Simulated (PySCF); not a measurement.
```xyz
18
charge 0, multiplicity 1
C    -0.7519   -1.2182    0.3224
C    -0.3216    0.2763    0.1137
C    -1.2316    0.9645   -0.8436
C    -0.1834    0.9172    1.5308
O     0.9176    0.3474   -0.6484
C     2.1202   -0.0059   -0.1046
F     2.6285   -1.1174   -0.5746
H    -0.0041   -1.7474    0.9377
H    -0.7193   -1.6932   -0.6143
H    -1.7604   -1.1618    0.7836
H    -1.1391    0.5555   -1.7792
H    -1.0862    2.0343   -0.8331
H    -2.2499    0.8164   -0.5379
H    -0.1247    1.9476    1.3513
H    -1.1256    0.6780    2.0648
H     0.6055    0.5462    2.1837
H     2.0784   -0.1432    1.0320
H     2.7745    0.7639   -0.2801
```

Geometry: a frame of a GFN2-xTB molecular-dynamics simulation, not a minimum.

What structure does this define?

It has 18 atoms: 5 carbon, 11 hydrogen, 1 fluorine and 1 oxygen (C₅H₁₁FO). Its SMILES string is `CC(C)(C)OCF`. It has no ring. Among its groups: ether, C–F bond. Coordination: 5 C tetrahedral; 1 O bent.

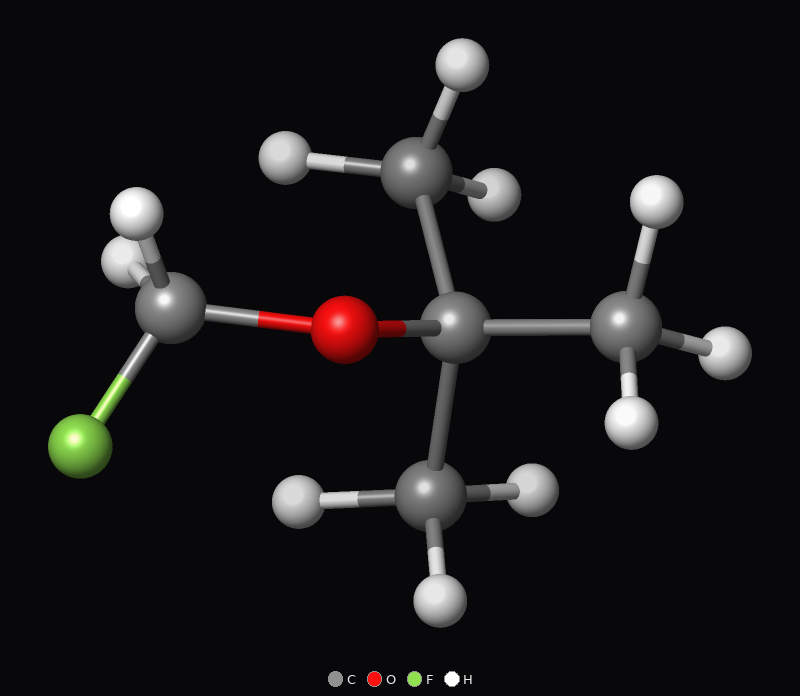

Timing: the PBE0/pcSseg-1 NMR shielding run behind this (18 atoms in its input) took 61 s on one thread (processor not recorded).
